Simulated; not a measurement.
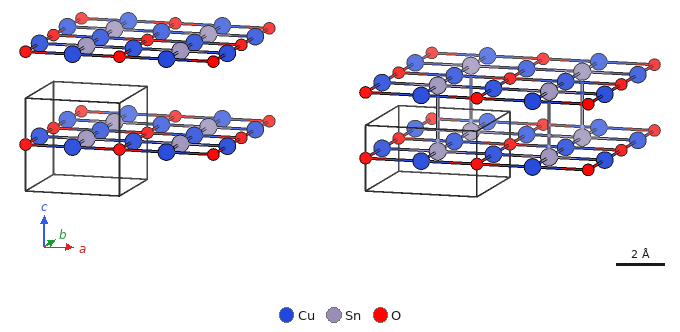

Two geometries of crystalline Cu2SnO (a generated structure, set up in P4/mmm) (coarse preliminary run), drawn at one scale. One is the start of a relaxation, the other its converged end. Style: ball-and-stick. Shown: the cell of the calculation, repeated 2 × 2 × 2 with one cell outlined, slightly off an axis.

Computed with DFT PBE, scalar-relativistic, plane waves, PAW. (plane-wave cutoff 420 eV; k-point mesh 4 × 4 × 4; occupations gaussian; smearing width 0.1 eV; collinear spin; cell and atoms relaxed; force threshold 0.04 eV/Å; at most 70 steps)

**Which of the two is the end point?**

The right one is the relaxed one. The energy falls by 1150 meV per atom in 11 accepted moves (14 points after the start). All forces vanish by symmetry, so only the cell relaxes. The pressure goes from 49.14 to −0.13 GPa. The line search rejected the trial step at point 8 of the run. At 2 points the geometry stayed and the basis and grid were re-selected for the new cell (energy shift of 34.8 meV per atom at most each time). No atom moves by more than 0.005 Å relative to the cell. The drawn cell changes as follows: a = b 4.140 → 4.907 Å (+18.5 %), c 3.989 → 2.823 Å (−29.2 %); the volume changes by −0.6 %. Among the contacts that change: Sn–Sn 3.989 → 2.823 Å, Cu–Sn 2.070 → 2.454 Å, Cu–O 2.070 → 2.454 Å. The space group stays P4/mmm (No. 123). The program noted that the starting moments weren't kept. The run may lie on a higher electronic state than the lowest, so the end point isn't shown to be the ground-state structure. The run took 68 s on 1 thread of Intel(R) Xeon(R) 6975P-C (Granite Rapids) (shared host), peak memory 0.47 GiB.

Limits of the set-up: the k-point mesh is coarse for a cell with partly filled bands.
